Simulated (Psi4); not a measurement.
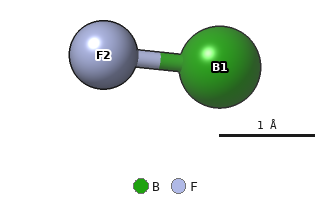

Fig. 1: The structure as given in the input (ball-and-stick view, seen at a tilt; atoms are numbered from 1 in the order of the input).

## Run report: BF, single-point calculation

- system: BF (13768-60-0)
- method: PBE/6-31G*, RKS (Psi4 1.11)

The geometry comes from this level: PBE0-D4/def2-TZVP.

## Input (job.in)
```
memory 1.6 GB

molecule mol {
  0 1
  B      0.000000     0.000000    -0.009350
  F      0.000000     0.000000     1.253740
  symmetry c1
}

set globals {
  basis                6-31G*
  puream               true
  scf_type             pk
  dft_radial_points    250
  dft_spherical_points 1202
}

energy("pbe")
print_variables()
```

Hardware: 1 thread of Intel Xeon @ 2.60GHz (Ice Lake), 24 GiB of memory available, shared host.

Command:
```bash
psi4 -i job.in -o job.out -n 1
```

## Output
```
Psi4 1.11 release

   => Loading Basis Set <=

    Name: 6-31G*
    Role: ORBITAL
    Keyword: BASIS

         ---------------------------------------------------------
                                   SCF
                              RKS Reference
                        1 Threads,   1525 MiB Core
         ---------------------------------------------------------

  ==> Geometry <==

    Molecular point group: c1
    Full point group: C_inf_v

    Geometry (in Angstrom), charge = 0, multiplicity = 1:

       Center              X                  Y                   Z               Mass
    ------------   -----------------  -----------------  -----------------  -----------------
         B            0.000000000000     0.000000000000    -0.799684288877    11.009305360000
         F            0.000000000000     0.000000000000     0.463405711123    18.998403162730

  Running in c1 symmetry.

  Rotational constants: A = ************  B =      1.51595  C =      1.51595 [cm^-1]
  Rotational constants: A = ************  B =  45446.91637  C =  45446.91637 [MHz]
  Nuclear repulsion =   18.852951476260600

  Charge       = 0
  Multiplicity = 1
  Electrons    = 14
  Nalpha       = 7
  Nbeta        = 7

  ==> Algorithm <==

  SCF Algorithm Type is PK.
  DIIS enabled.
  MOM disabled.
  Fractional occupation disabled.
  Guess Type is SAD.
  Energy threshold   = 1.00e-06
  Density threshold  = 1.00e-06
  Integral threshold = 1.00e-12

  ==> Primary Basis <==

  Basis Set: 6-31G*
    Blend: 6-31G*
    Number of shells: 12
    Number of basis functions: 28
    Number of Cartesian functions: 30
    Spherical Harmonics?: true
    Max angular momentum: 2

  ==> DFT Potential <==

   => LibXC <=

    Version 7.1.2

   => Composite Functional: PBE <=

    PBE GGA Exchange-Correlation Functional

    Deriv               =              1
    GGA                 =           TRUE
    Meta                =          FALSE

    Exchange Hybrid     =          FALSE
    MP2 Hybrid          =          FALSE

   => Exchange Functionals <=

    1.0000     XC_GGA_X_PBE

   => Correlation Functionals <=

    1.0000     XC_GGA_C_PBE

   => LibXC Density Thresholds  <==

    XC_GGA_C_PBE:  1.00E-12
    XC_GGA_X_PBE:  1.00E-15

   => Molecular Quadrature <=

    Radial Scheme          =       TREUTLER
    Pruning Scheme         =           NONE
    Nuclear Scheme         =       TREUTLER

    Blocking Scheme        =         OCTREE
    BS radius alpha        =              1
    Pruning alpha          =              1
    Radial Points          =            250
    Spherical Points       =           1202
    Total Points           =         563394
    Total Blocks           =           3975
    Max Points             =            256
    Max Functions          =             28
    Weights Tolerance      =       1.00E-15

  ==> Integral Setup <==

  Using in-core PK algorithm.
   Calculation information:
      Number of atoms:                   2
      Number of AO shells:              12
      Number of primitives:             30
      Number of atomic orbitals:        30
      Number of basis functions:        28

      Integral cutoff                 1.00e-12
      Number of threads:                 1

  Performing in-core PK
  Using 165242 doubles for integral storage.
  We computed 3081 shell quartets total.
  Whereas there are 3081 unique shell quartets.

  ==> DiskJK: Disk-Based J/K Matrices <==

    J tasked:                  Yes
    K tasked:                   No
    wK tasked:                  No
    Memory [MiB]:              712
    Schwarz Cutoff:          1E-12

  Cached 100.0% of DFT collocation blocks in 0.421 [GiB].

  Minimum eigenvalue in the overlap matrix is 2.5611455420E-02.
  Reciprocal condition number of the overlap matrix is 8.2578652507E-03.
    Using symmetric orthogonalization.

  ==> Pre-Iterations <==

  SCF Guess: Superposition of Atomic Densities via on-the-fly atomic UHF (no occupation information).

   -------------------------
    Irrep   Nso     Nmo
   -------------------------
     A         28      28
   -------------------------
    Total      28      28
   -------------------------

  ==> Iterations <==

                        Total Energy        Delta E     RMS |[F,P]|

   @RKS iter SAD:  -124.19169890029882   -1.24192e+02   0.00000e+00
   @RKS iter   1:  -124.49241821244642   -3.00719e-01   8.26562e-03 ADIIS/DIIS
   @RKS iter   2:  -124.48021745220788    1.22008e-02   1.17534e-02 ADIIS/DIIS
   @RKS iter   3:  -124.50945466517750   -2.92372e-02   3.15094e-03 ADIIS/DIIS
   @RKS iter   4:  -124.51305004223128   -3.59538e-03   2.06315e-04 ADIIS/DIIS
   @RKS iter   5:  -124.51306185367564   -1.18114e-05   1.94237e-05 DIIS
   @RKS iter   6:  -124.51306199308158   -1.39406e-07   1.12614e-06 DIIS
   @RKS iter   7:  -124.51306199344570   -3.64125e-10   2.84423e-08 DIIS
  Energy and wave function converged.

  ==> Post-Iterations <==

   Electrons on quadrature grid:
      Ntotal   =   14.0000000023 ; deviation = 2.292e-09

    Orbital Energies [Eh]
    ---------------------

    Doubly Occupied:

       1A    -24.348062     2A     -6.588919     3A     -1.181904
       4A     -0.538533     5A     -0.453330     6A     -0.453330
       7A     -0.226862

    Virtual:

       8A     -0.052818     9A     -0.052818    10A      0.138349
      11A      0.378208    12A      0.378208    13A      0.442057
      14A      0.548501    15A      1.066972    16A      1.095108
      17A      1.095108    18A      1.159021    19A      1.159021
      20A      1.276071    21A      1.276071    22A      1.713185
      23A      1.767724    24A      1.767724    25A      1.781673
      26A      2.274046    27A      2.274046    28A      3.152194

    Final Occupation by Irrep:
              A
    DOCC [     7 ]
    NA   [     7 ]
    NB   [     7 ]

  @RKS Final Energy:  -124.51306199344570

   => Energetics <=

    Nuclear Repulsion Energy =             18.8529514762605999
    One-Electron Energy =                -208.9202448729430728
    Two-Electron Energy =                  79.8706574713566511
    DFT Exchange-Correlation Energy =     -14.3164260681198670
    Empirical Dispersion Energy =           0.0000000000000000
    VV10 Nonlocal Energy =                  0.0000000000000000
    Total Energy =                       -124.5130619934457030

Computation Completed

Properties will be evaluated at   0.000000,   0.000000,   0.000000 [a0]

Properties computed using the SCF density matrix

 Multipole Moments:

 ------------------------------------------------------------------------------------
     Multipole            Electronic (a.u.)      Nuclear  (a.u.)        Total (a.u.)
 ------------------------------------------------------------------------------------

 L = 1.  Multiply by 2.5417464519 to convert [e a0] to [Debye]
 Dipole X            :         -0.0000000            0.0000000           -0.0000000
 Dipole Y            :          0.0000000            0.0000000            0.0000000
 Dipole Z            :          0.1558820            0.3254674            0.4813494
 Magnitude           :                                                    0.4813494

 ------------------------------------------------------------------------------------

	total time  =          8 seconds =       0.13 minutes

  Variable Map:
  ----------------------------------------------------------------------------
  "CURRENT ENERGY"              =>    -124.513061993446
  "CURRENT REFERENCE ENERGY"    =>    -124.513061993446
  "DD SOLVATION ENERGY"         =>       0.000000000000
  "DFT FUNCTIONAL TOTAL ENERGY" =>    -124.513061993446
  "DFT TOTAL ENERGY"            =>    -124.513061993446
  "DFT VV10 ENERGY"             =>       0.000000000000
  "DFT XC ENERGY"               =>     -14.316426068120
  "GRID ELECTRONS ALPHA"        =>       7.000000001146
  "GRID ELECTRONS BETA"         =>       7.000000001146
  "GRID ELECTRONS TOTAL"        =>      14.000000002292
  "NUCLEAR REPULSION ENERGY"    =>      18.852951476261
  "ONE-ELECTRON ENERGY"         =>    -208.920244872943
  "PCM POLARIZATION ENERGY"     =>       0.000000000000
  "PE ENERGY"                   =>       0.000000000000
  "SCF ITERATION ENERGY"        =>    -124.513061993446
  "SCF ITERATIONS"              =>       7.000000000000
  "SCF TOTAL ENERGY"            =>    -124.513061993446
  "TWO-ELECTRON ENERGY"         =>      79.870657471357
  "XC GRID RADIAL POINTS"       =>     250.000000000000
  "XC GRID SPHERICAL POINTS"    =>    1202.000000000000
  "XC GRID TOTAL POINTS"        =>  563394.000000000000

  Array Variable Map:
  ----------------------------------------------------------------------------
  "CURRENT DIPOLE"              =>      -0.000000000000 ... 0.481349415799 1 by 3
  "SCF DIPOLE"                  =>      -0.000000000000 ... 0.481349415799 1 by 3
  "SCF TOTAL ENERGIES"          =>    -124.191698900299 ... -124.513061993446 1 by 8

    Psi4 run time: 0:00:07.31
```

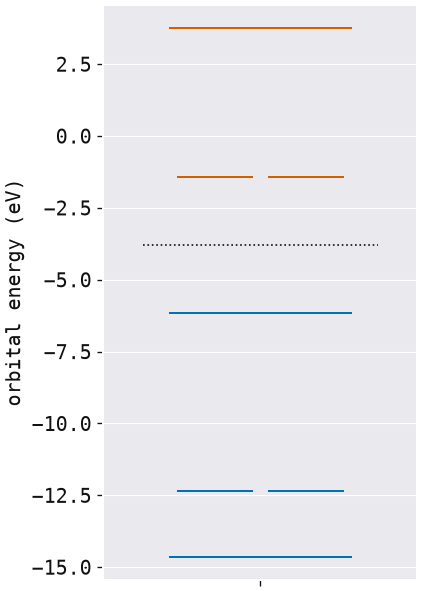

Fig. 2: Orbital energies near the frontier; the dotted line parts filled from empty levels, and levels within 0.02 eV of each other stand side by side. Highest filled −6.17 eV, lowest empty −1.44 eV, 4.73 eV apart.

## Key numbers

- outcome: converged
- total energy: −124.513062 hartree
- basis functions: 28
- HOMO: −6.17 eV
- LUMO: −1.44 eV
- dipole moment: 1.22 D
- wall time: 8.7 s
- peak memory: 0.7 GiB
